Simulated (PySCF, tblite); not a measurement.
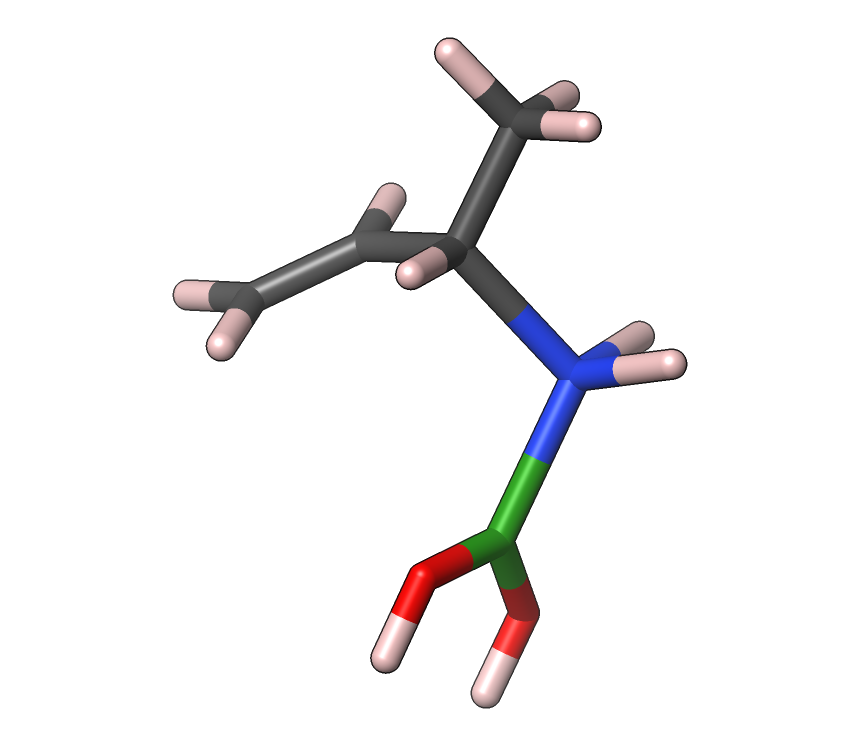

Colours: carbon dark grey, silicon blue, boron green, oxygen red, hydrogen pink.

The computed structure is the end point of a GFN2-xTB optimisation. A GFN2-xTB frequency run at this geometry shows a minimum.

Count the atoms of each element.

C₄H₁₁BO₂Si, 19 atoms: 4 carbon, 11 hydrogen, 1 boron, 2 oxygen and 1 silicon.

What is its SMILES?

C=C[C@H](C)[SiH2]B(O)O

Does it have rings?

It has no ring.

Which point group does it belong to?

C1.

Count the bonded pairs by element.

7 C–H, 3 C–C, 2 B–O, 2 Si–H, 2 O–H, 1 C–Si, 1 B–Si.

The parts below concern this one geometry. Atoms keep their numbers from picture to picture.

**Electronic properties**

A GFN2-xTB frequency run at this geometry shows a minimum. Method: PBE0/pcSseg-1, gas phase (PySCF 2.14.0).

Estimate the HOMO–LUMO gap.

6.79 eV.

What is the HOMO energy (Kohn–Sham orbital)?

−6.80 eV.

What is the dipole moment?

3.28 D.

**NMR shielding**

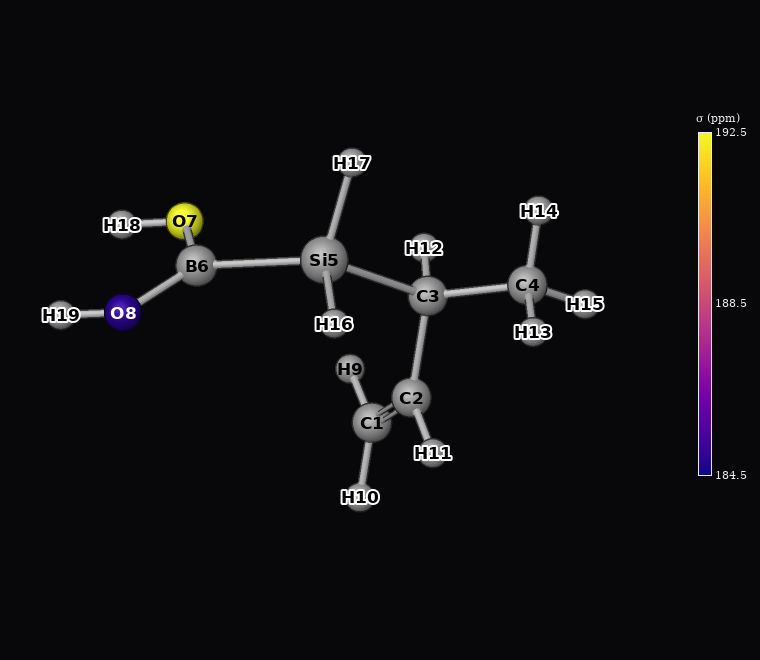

Atoms are coloured by their isotropic NMR shieldings (O only, the others grey). A GFN2-xTB frequency run at this geometry shows a minimum. Method: GIAO PBE0/pcSseg-1 NMR shielding, non-relativistic, gas phase (PySCF 2.14.0).

Give the isotropic NMR shieldings of the O atoms atom by atom.

| atom | σ (ppm) |
| --- | --- |
| O7 | 192.4 |
| O8 | 184.9 |

**Bond orders**

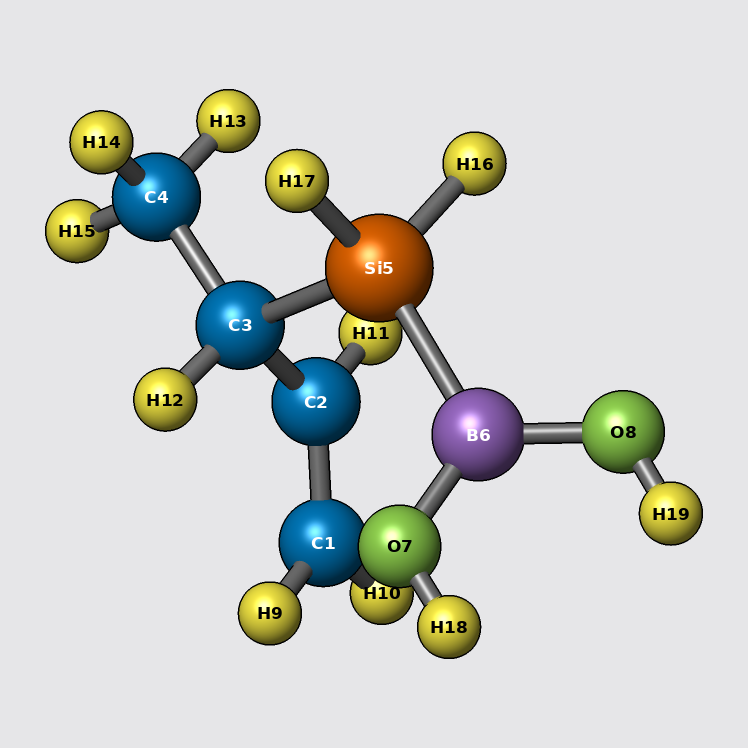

Every bond is drawn as one stick. A GFN2-xTB frequency run at this geometry shows a minimum. Method: PBE0/pcSseg-1 (PySCF 2.14.0).

Which bond between heavy atoms has the highest Mayer bond order?

C1–C2, 1.97, at a length of 1.322 Å.

List the Mayer bond orders of C1–C2, C2–C3, C3–C4, C3–Si5, Si5–B6, B6–O7, B6–O8 (bonds between heavy atoms, one of each equivalent set).

```tsv
bond	Mayer order	length (Å)
C1–C2	1.97	1.322
C2–C3	1.00	1.488
C3–C4	1.04	1.526
C3–Si5	0.86	1.933
Si5–B6	0.88	1.969
B6–O7	1.21	1.354
B6–O8	1.23	1.354
```

The geometry is semi-empirical. Around B, Si such bond lengths and angles can be off by a tenth of an ångström or more and by several degrees, and values that hang on the shape move with them.

Wall times with 19 atoms in the input: PBE0/pcSseg-1 NMR shielding in PySCF, 62 s, on one thread of Arm Neoverse N1. The hosts were shared with other jobs.
